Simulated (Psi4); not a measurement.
## Single-point calculation, with input and output: SiNH$_{4}$F

- system: SiNH$_{4}$F, SMILES N[SiH2]F
- method: CCSD(T)/6-31G*, RHF (Psi4 1.11)

The geometry comes from this level: PBE0-D4/def2-TZVP.

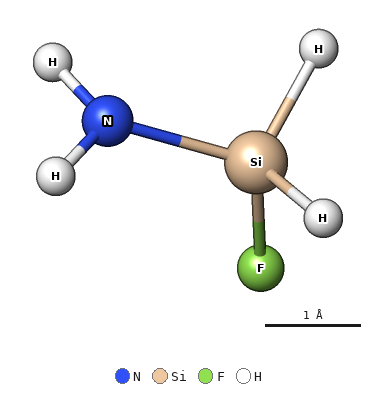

**Figure 1.** The structure (ball-and-stick view, seen at a tilt). Bond lengths as drawn: F–Si 1.60 Å, H–N 1.01 Å, H–Si 1.48 Å and N–Si 1.70 Å.

### Input file (job.py)
```python
import psi4

psi4.set_memory(1600000000)
psi4.set_num_threads(1)
psi4.set_output_file('psi4.out', False)

molecule = psi4.geometry("""
0 1
N     -0.761500     0.339000    -0.625200
Si     0.531100    -0.115700     0.373400
F      0.515100    -1.653900     0.829800
H     -0.786600     0.105100    -1.603600
H     -1.682200     0.513500    -0.258400
H      0.455900     0.676200     1.620700
H      1.789400     0.068000    -0.382300
units angstrom
symmetry c1
""")

options = {'basis': '6-31G*', 'scf_type': 'pk', 'num_frozen_docc': 7, 'guess': 'sapgau'}
psi4.set_options(options)

energy_value = psi4.energy('ccsd(t)')
print(f'total energy {energy_value:.8f} hartree = {energy_value * 27.211386:.5f} eV')
for k, v in sorted(psi4.core.scalar_variables().items()):
    print(f'{k:45s} {v:18.10f}')
```

Run as:
```bash
python job.py
```

### What the program printed
```
Psi4 1.11 release

   => Loading Basis Set <=

    Name: 6-31G*
    Role: ORBITAL
    Keyword: BASIS

         ---------------------------------------------------------
                                   SCF
                              RHF Reference
                        1 Threads,   1525 MiB Core
         ---------------------------------------------------------

  ==> Geometry <==

    Molecular point group: c1
    Full point group: C1

    Geometry (in Angstrom), charge = 0, multiplicity = 1:

       Center              X                  Y                   Z               Mass
    ------------   -----------------  -----------------  -----------------  -----------------
         N           -0.973099693461     0.777978824204    -0.884057628372    14.003074004430
         SI           0.319500306539     0.323278824204     0.114542371628    27.976926534650
         F            0.303500306539    -1.214921175796     0.570942371628    18.998403162730
         H           -0.998199693461     0.544078824204    -1.862457628372     1.007825032230
         H           -1.893799693461     0.952478824204    -0.517257628372     1.007825032230
         H            0.244300306539     1.115178824204     1.361842371628     1.007825032230
         H            1.577800306539     0.506978824204    -0.641157628372     1.007825032230

  Running in c1 symmetry.

  Rotational constants: A =      0.79383  B =      0.22768  C =      0.19541 [cm^-1]
  Rotational constants: A =  23798.33053  B =   6825.59954  C =   5858.17167 [MHz]
  Nuclear repulsion =  118.587946664010346

  Charge       = 0
  Multiplicity = 1
  Electrons    = 34
  Nalpha       = 17
  Nbeta        = 17

  ==> Algorithm <==

  SCF Algorithm Type is PK.
  DIIS enabled.
  MOM disabled.
  Fractional occupation disabled.
  Guess Type is SAPGAU.
  Energy threshold   = 1.00e-08
  Density threshold  = 1.00e-08
  Integral threshold = 1.00e-12

  ==> Primary Basis <==

  Basis Set: 6-31G*
    Blend: 6-31G*
    Number of shells: 28
    Number of basis functions: 57
    Number of Cartesian functions: 57
    Spherical Harmonics?: false
    Max angular momentum: 2

   => Loading Basis Set <=

    Name: SAP_HELFEM_LARGE
    Role: ORBITAL
    Keyword: SAPGAU_BASIS

  ==> Integral Setup <==

  Using in-core PK algorithm.
   Calculation information:
      Number of atoms:                   7
      Number of AO shells:              28
      Number of primitives:             73
      Number of atomic orbitals:        57
      Number of basis functions:        57

      Integral cutoff                 1.00e-12
      Number of threads:                 1

  Performing in-core PK
  Using 2734062 doubles for integral storage.
  We computed 79802 shell quartets total.
  Whereas there are 82621 unique shell quartets.

  ==> DiskJK: Disk-Based J/K Matrices <==

    J tasked:                  Yes
    K tasked:                  Yes
    wK tasked:                  No
    Memory [MiB]:             1144
    Schwarz Cutoff:          1E-12

  Minimum eigenvalue in the overlap matrix is 6.9376380320E-03.
  Reciprocal condition number of the overlap matrix is 1.1662348978E-03.
    Using symmetric orthogonalization.

  ==> Pre-Iterations <==

   -------------------------------------------------------
    Irrep   Nso     Nmo     Nalpha   Nbeta   Ndocc  Nsocc
   -------------------------------------------------------
     A         57      57      17      17      17       0
   -------------------------------------------------------
    Total      57      57      17      17      17       0
   -------------------------------------------------------

  ==> Iterations <==

                        Total Energy        Delta E     RMS |[F,P]|

   @RHF iter   1:  -444.66658047041153   -4.44667e+02   1.83378e-02 ADIIS/DIIS
   @RHF iter   2:  -445.08841425782691   -4.21834e-01   9.64719e-03 ADIIS/DIIS
   @RHF iter   3:  -445.21618875820968   -1.27775e-01   1.44428e-03 ADIIS/DIIS
   @RHF iter   4:  -445.21937044760324   -3.18169e-03   2.24364e-04 ADIIS/DIIS
   @RHF iter   5:  -445.21952291188524   -1.52464e-04   6.82007e-05 DIIS
   @RHF iter   6:  -445.21953619749854   -1.32856e-05   2.80956e-05 DIIS
   @RHF iter   7:  -445.21953791466456   -1.71717e-06   6.64104e-06 DIIS
   @RHF iter   8:  -445.21953811808658   -2.03422e-07   9.35270e-07 DIIS
   @RHF iter   9:  -445.21953812232084   -4.23427e-09   1.43611e-07 DIIS
   @RHF iter  10:  -445.21953812240361   -8.27640e-11   2.81360e-08 DIIS
   @RHF iter  11:  -445.21953812240639   -2.78533e-12   5.34852e-09 DIIS
  Energy and wave function converged.

  ==> Post-Iterations <==

    Orbital Energies [Eh]
    ---------------------

    Doubly Occupied:

       1A    -68.810578     2A    -26.269782     3A    -15.553343
       4A     -6.160469     5A     -4.267984     6A     -4.267170
       7A     -4.266834     8A     -1.561953     9A     -1.148706
      10A     -0.755786    11A     -0.677220    12A     -0.649332
      13A     -0.641926    14A     -0.640618    15A     -0.531463
      16A     -0.474607    17A     -0.427799

    Virtual:

      18A      0.168934    19A      0.182835    20A      0.242172
      21A      0.256993    22A      0.277945    23A      0.321702
      24A      0.334887    25A      0.415336    26A      0.505684
      27A      0.550688    28A      0.761063    29A      0.828919
      30A      0.865571    31A      0.903072    32A      0.993678
      33A      1.046510    34A      1.188413    35A      1.197994
      36A      1.240636    37A      1.269666    38A      1.324264
      39A      1.407616    40A      1.427666    41A      1.595046
      42A      1.644080    43A      1.657422    44A      1.908824
      45A      1.985927    46A      2.084706    47A      2.156840
      48A      2.165346    49A      2.328727    50A      2.402557
      51A      2.499073    52A      2.692188    53A      2.745856
      54A      3.212036    55A      3.267058    56A      4.116259
      57A      4.533363

    Final Occupation by Irrep:
              A
    DOCC [    17 ]
    NA   [    17 ]
    NB   [    17 ]

  @RHF Final Energy:  -445.21953812240639

   => Energetics <=

    Nuclear Repulsion Energy =            118.5879466640103459
    One-Electron Energy =                -853.4038314471528111
    Two-Electron Energy =                 289.5963466607360601
    Total Energy =                       -445.2195381224063908

Computation Completed

Properties will be evaluated at   0.000000,   0.000000,   0.000000 [a0]

Properties computed using the SCF density matrix

 Multipole Moments:

 ------------------------------------------------------------------------------------
     Multipole            Electronic (a.u.)      Nuclear  (a.u.)        Total (a.u.)
 ------------------------------------------------------------------------------------

 L = 1.  Multiply by 2.5417464519 to convert [e a0] to [Debye]
 Dipole X            :          0.7895899           -1.2795139           -0.4899240
 Dipole Y            :         -3.6323721            4.0745897            0.4422177
 Dipole Z            :          1.6282454           -2.0888265           -0.4605811
 Magnitude           :                                                    0.8048086

 ------------------------------------------------------------------------------------

	total time  =          1 seconds =       0.02 minutes
 MINTS: Wrapper to libmints.

   Calculation information:
      Number of threads:                 1
      Number of atoms:                   7
      Number of AO shells:              28
      Number of SO shells:              28
      Number of primitives:             73
      Number of atomic orbitals:        57
      Number of basis functions:        57

      Number of irreps:                  1
      Integral cutoff                 1.00e-12
      Number of functions per irrep: [  57 ]

 OEINTS: Overlap, kinetic, potential, dipole, and quadrupole integrals
         stored in file 35.

      Computing two-electron integrals...done
      Computed 1320777 non-zero two-electron integrals.
        Stored in file 33.

	Wfn Parameters:
	--------------------
	Wavefunction         = CCSD_T
	Number of irreps     = 1
	Number of MOs        = 57
	Number of active MOs = 50
	AO-Basis             = NONE
	Semicanonical        = false
	Reference            = RHF
	Print Level          = 1

	IRREP	# MOs	# FZDC	# DOCC	# SOCC	# VIRT	# FZVR
	-----	-----	------	------	------	------	------
	 A	   57	    7	    10	    0	    40	    0
	Transforming integrals...
	IWL integrals will be deleted.
	(OO|OO)...
	Presorting SO-basis two-electron integrals.
	Sorting File: SO Ints (nn|nn) nbuckets = 1
	Constructing frozen core operators
	Starting first half-transformation.
	Sorting half-transformed integrals.
	First half integral transformation complete.
	Starting second half-transformation.
	Two-electron integral transformation complete.
	(OO|OV)...
	Starting second half-transformation.
	Two-electron integral transformation complete.
	(OO|VV)...
	Starting second half-transformation.
	Two-electron integral transformation complete.
	(OV|OO)...
	Starting first half-transformation.
	Sorting half-transformed integrals.
	First half integral transformation complete.
	Starting second half-transformation.
	Two-electron integral transformation complete.
	(OV|OV)...
	Starting second half-transformation.
	Two-electron integral transformation complete.
	(OV|VV)...
	Starting second half-transformation.
	Two-electron integral transformation complete.
	(VV|OO)...
	Starting first half-transformation.
	Sorting half-transformed integrals.
	First half integral transformation complete.
	Starting second half-transformation.
	Two-electron integral transformation complete.
	(VV|OV)...
	Starting second half-transformation.
	Two-electron integral transformation complete.
	(VV|VV)...
	Starting second half-transformation.
	Two-electron integral transformation complete.
	Frozen core energy     =   -483.37378140847699

	Size of irrep 0 of <ab|cd> integrals:      2.560 (MW) /     20.480 (MB)
	Total:                                     2.560 (MW) /     20.480 (MB)

	Size of irrep 0 of <ia|bc> integrals:      0.640 (MW) /      5.120 (MB)
	Total:                                     0.640 (MW) /      5.120 (MB)

	Size of irrep 0 of tijab amplitudes:       0.160 (MW) /      1.280 (MB)
	Total:                                     0.160 (MW) /      1.280 (MB)

	Nuclear Rep. energy          =    118.58794666401035
	SCF energy                   =   -445.21953812240639
	One-electron energy          =   -145.84858756735099
	Two-electron energy          =     65.41488418941108
	Reference energy             =   -445.21953812240656

	total time  =          1 seconds =       0.02 minutes
            **************************
            *                        *
            *        CCENERGY        *
            *                        *
            **************************

    Nuclear Rep. energy (wfn)     =  118.587946664010346
    SCF energy          (wfn)     = -445.219538122406391
    Reference energy    (file100) = -445.219538122406561

    Input parameters:
    -----------------
    Wave function   =     CCSD_T
    Reference wfn   =     RHF
    Brueckner       =     No
    Memory (Mbytes) =     1600.0
    Maxiter         =     50
    R_Convergence   =     1.0e-07
    E_Convergence   =     1.0e-06
    Restart         =     Yes
    DIIS            =     Yes
    AO Basis        =     NONE
    ABCD            =     NEW
    Cache Level     =     2
    Cache Type      =     LOW
    Print Level     =     1
    Num. of threads =     1
    # Amps to Print =     10
    Print MP2 Amps? =     No
    Analyze T2 Amps =     No
    Print Pair Ener =     No
    Local CC        =     No
    SCS-MP2         =     False
    SCSN-MP2        =     False
    SCS-CCSD        =     False

MP2 correlation energy -0.4167362518997459
                Solving CC Amplitude Equations
                ------------------------------
  Iter             Energy              RMS        T1Diag      D1Diag    New D1Diag    D2Diag
  ----     ---------------------    ---------   ----------  ----------  ----------   --------
     0        -0.416736251899746    0.000e+00    0.000000    0.000000    0.000000    0.113501
     1        -0.427617662801316    6.098e-02    0.009292    0.022646    0.022646    0.118659
     2        -0.438248015425894    2.046e-02    0.009567    0.021885    0.021885    0.123362
     3        -0.440865993110730    8.973e-03    0.011224    0.026244    0.026244    0.125357
     4        -0.440832412130004    1.967e-03    0.011531    0.026862    0.026862    0.125700
     5        -0.440840246414751    7.249e-04    0.011647    0.027185    0.027185    0.125861
     6        -0.440845469718367    2.439e-04    0.011687    0.027316    0.027316    0.125899
     7        -0.440840405351864    7.250e-05    0.011694    0.027358    0.027358    0.125904
     8        -0.440839600648433    2.130e-05    0.011695    0.027366    0.027366    0.125905
     9        -0.440840126351399    7.598e-06    0.011695    0.027370    0.027370    0.125905
    10        -0.440839895818443    2.226e-06    0.011695    0.027370    0.027370    0.125905
    11        -0.440839915559463    6.695e-07    0.011695    0.027370    0.027370    0.125905
    12        -0.440839890352527    2.407e-07    0.011695    0.027370    0.027370    0.125905
    13        -0.440839889440688    9.413e-08    0.011695    0.027370    0.027370    0.125905

    Iterations converged.

    Largest TIA Amplitudes:
              9   1        -0.0220016291
              6   2         0.0164152760
              5   0         0.0159249890
              4   0        -0.0129596889
              2   5         0.0103195300
              2   8         0.0098166416
              5   3        -0.0095706271
              3   2        -0.0094683023
              5   8         0.0088171639
              4   9        -0.0085725096

    Largest TIjAb Amplitudes:
      6   6  25  25        -0.0297693563
      8   8   5   5        -0.0292667747
      9   9  15  15        -0.0278531751
      3   3  17  17        -0.0266753136
      3   3   4   4        -0.0262727630
      7   7   5   5        -0.0253974045
      8   8   7   7        -0.0233919141
      9   9   1   1        -0.0224678643
      8   8   3   3        -0.0206127818
      3   3   4  17        -0.0204323900

    SCF energy       (wfn)                    = -445.219538122406391
    Reference energy (file100)                = -445.219538122406561

    Opposite-spin MP2 correlation energy      =   -0.311379525614789
    Same-spin MP2 correlation energy          =   -0.105356726284957
    Singles MP2 correlation energy            =   -0.000000000000000
    MP2 correlation energy                    =   -0.416736251899746
      * MP2 total energy                      = -445.636274374306311

    Opposite-spin CCSD correlation energy     =   -0.345923261288217
    Same-spin CCSD correlation energy         =   -0.094916628152472
    Singles CCSD correlation energy           =    0.000000000000000
    CCSD correlation energy                   =   -0.440839889440688
      * CCSD total energy                     = -445.660378011847229

            **************************
            *                        *
            *        CCTRIPLES       *
            *                        *
            **************************

    Wave function   =    CCSD_T
    Reference wfn   =      RHF

    Nuclear Rep. energy (wfn)                =  118.587946664010346
    SCF energy          (wfn)                = -445.219538122406391
    Reference energy    (file100)            = -445.219538122406561
    CCSD energy         (file100)            =   -0.440839889440688
    Total CCSD energy   (file100)            = -445.660378011847229

    Number of ijk index combinations:              220
    Approx. words needed per explicit thread:          256000
    Number of threads for explicit ijk threading:    1

    MKL num_threads set to 1 for explicit threading.

    (T) energy                                =   -0.008164915187892
      * CCSD(T) total energy                  = -445.668542927035162
```

### Standard output
```
total energy -445.66854293 hartree = -12127.25875 eV
(T) CORRECTION ENERGY                              -0.0081649152
CC D1 DIAGNOSTIC                                    0.0273696876
CC D2 DIAGNOSTIC                                    0.1259051721
CC NEW D1 DIAGNOSTIC                                0.0273696876
CC T1 DIAGNOSTIC                                    0.0116951668
CCSD CORRELATION ENERGY                            -0.4408398894
CCSD DOUBLES ENERGY                                -0.4408398894
CCSD ITERATIONS                                    13.0000000000
CCSD OPPOSITE-SPIN CORRELATION ENERGY              -0.3459232613
CCSD SAME-SPIN CORRELATION ENERGY                  -0.0949166282
CCSD SINGLES ENERGY                                 0.0000000000
CCSD TOTAL ENERGY                                -445.6603780118
CCSD(T) CORRELATION ENERGY                         -0.4490048046
CCSD(T) TOTAL ENERGY                             -445.6685429270
CURRENT CORRELATION ENERGY                         -0.4490048046
CURRENT ENERGY                                   -445.6685429270
CURRENT REFERENCE ENERGY                         -445.2195381224
DD SOLVATION ENERGY                                 0.0000000000
HF KINETIC ENERGY                                 444.6835429561
HF POTENTIAL ENERGY                              -889.9030810785
HF TOTAL ENERGY                                  -445.2195381224
HF VIRIAL RATIO                                     2.0012053407
MP2 CORRELATION ENERGY                             -0.4167362519
MP2 DOUBLES ENERGY                                 -0.4167362519
MP2 OPPOSITE-SPIN CORRELATION ENERGY               -0.3113795256
MP2 SAME-SPIN CORRELATION ENERGY                   -0.1053567263
MP2 SINGLES ENERGY                                 -0.0000000000
MP2 TOTAL ENERGY                                 -445.6362743743
NUCLEAR REPULSION ENERGY                          118.5879466640
ONE-ELECTRON ENERGY                              -853.4038314472
PCM POLARIZATION ENERGY                             0.0000000000
PE ENERGY                                           0.0000000000
SCF ITERATION ENERGY                             -445.2195381224
SCF ITERATIONS                                     11.0000000000
SCF TOTAL ENERGY                                 -445.2195381224
TWO-ELECTRON ENERGY                               289.5963466607
```

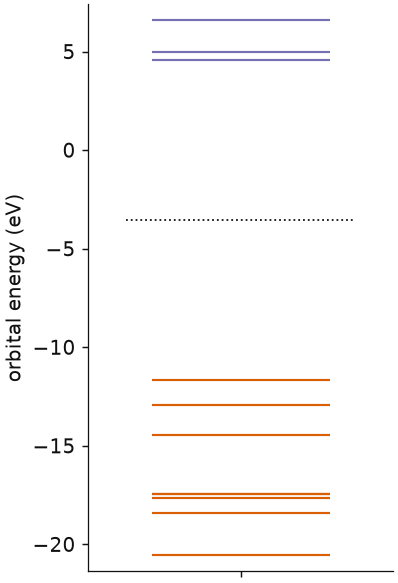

**Figure 2.** Orbital energies near the frontier (SCF reference); the dotted line parts filled from empty levels, and levels within 0.02 eV of each other stand side by side. Highest filled −11.64 eV, lowest empty 4.60 eV, 16.24 eV apart.

### Key numbers

| quantity | value |
| --- | --- |
| outcome | converged |
| total energy | −445.668543 hartree |
| SCF energy | −445.219538 hartree |
| MP2 energy | −445.636274 hartree |
| CCSD energy | −445.660378 hartree |
| correlation energy | −0.449005 hartree |
| (T) correction | −0.008165 hartree |
| basis functions | 57 |
| T1 diagnostic | 0.012 |
| HOMO of the SCF reference | −11.64 eV |
| LUMO of the SCF reference | 4.60 eV |
| hardware | 1 thread of Intel Xeon @ 3.00GHz (Skylake/Cascade Lake), 12 GiB of memory available, shared host |
| wall time | 9 s |
| peak memory | 0.24 GiB |
